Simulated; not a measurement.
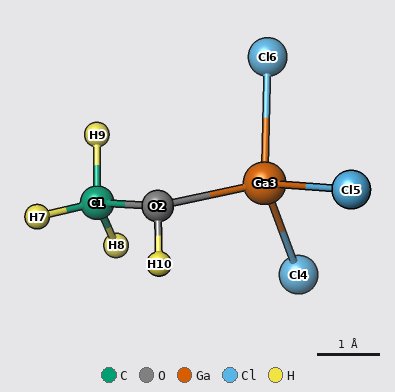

This is the input geometry for a relaxation of CH$_{4}$Cl$_{3}$GaO (coarse preliminary run). The picture is a ball-and-stick view, seen at a tilt.

The start comes from a force field.

Method: RKS PBE-D4/def2-SVP.

The input:
```yaml
crystal:
  periodic: [false, false, false]
  atoms:
    - {symbol: C, position_ang: [0.409400, -1.101700, 0.835300]}
    - {symbol: O, position_ang: [0.912000, -0.092700, -0.036000]}
    - {symbol: Ga, position_ang: [-0.445400, 1.061400, -0.628000]}
    - {symbol: Cl, position_ang: [-1.870300, -0.043600, -1.747800]}
    - {symbol: Cl, position_ang: [0.483300, 2.575200, -1.948700]}
    - {symbol: Cl, position_ang: [-1.353300, 2.081500, 1.107100]}
    - {symbol: H, position_ang: [1.186000, -1.756800, 1.150200]}
    - {symbol: H, position_ang: [-0.397300, -1.635100, 0.314800]}
    - {symbol: H, position_ang: [-0.041000, -0.561700, 1.783500]}
    - {symbol: H, position_ang: [1.199800, -0.577600, -0.827600]}
basis:
  gaussian: {orbitals: def2-SVP}
hamiltonian: {xc: pbe, dispersion: d4}
relax: {f_tol: 0.03, max_steps: 200}
```

Command:
```bash
dft run in.yaml --threads 4 --pin off --events-out ev --progress --plain --max-ram 11315MiB
```

### Where does the relaxation end?

The largest move after the best rigid fit is that of H10, 0.72 Å. Largest moves by element: H 0.72 Å, Cl 0.64 Å, Ga 0.36 Å, O 0.35 Å, C 0.19 Å. Among the contacts that change: O2–Ga3 1.877 → 2.075 Å, C1–H9 1.180 → 1.105 Å, Ga3–Cl6 2.208 → 2.157 Å, Ga3–Cl4 2.123 → 2.173 Å. Among the angles between lasting bonds that change: O2–Ga3–Cl5 107.8° → 91.1°, C1–O2–Ga3 111.9° → 122.7°, Cl5–Ga3–Cl6 109.0° → 119.6°. Among other motions, groups turn about O2–Ga3 by about 45°. Over 21 accepted moves (25 points after the start) the energy falls by 16.3 kcal/mol. The largest force component goes from 3.5 to 0.0056 eV/Å. The line search rejected the trial steps at points 2, 16, 17, 20 of the run, counted from 0. The forces were under the threshold at step 18 (counted from 0), but the run went on from there.

The structure at the end:

```xyz
10

C     0.3977   -1.2514    0.7232
O     0.7226    0.0609    0.2140
Ga   -0.6961    1.3190   -0.6297
Cl   -2.1677   -0.1263   -1.3124
Cl    0.7441    2.0111   -2.1181
Cl   -1.2575    2.6210    0.9959
H     1.3238   -1.7450    1.0751
H    -0.1169   -1.8642   -0.0434
H    -0.2812   -1.0955    1.5806
H     1.4143    0.0193   -0.4824
```

The end point in the same view:

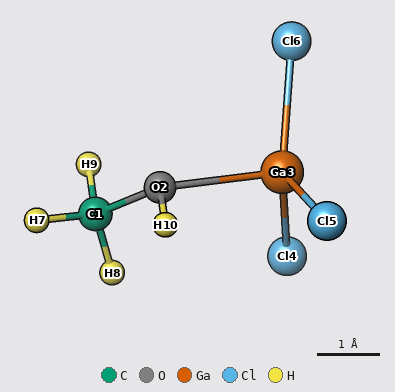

Cost: the run behind this (10 atoms in its input) took 49 s (wall time) on 4 threads of Arm Neoverse V1. The host was shared, so the time is rough. The program was a development build.
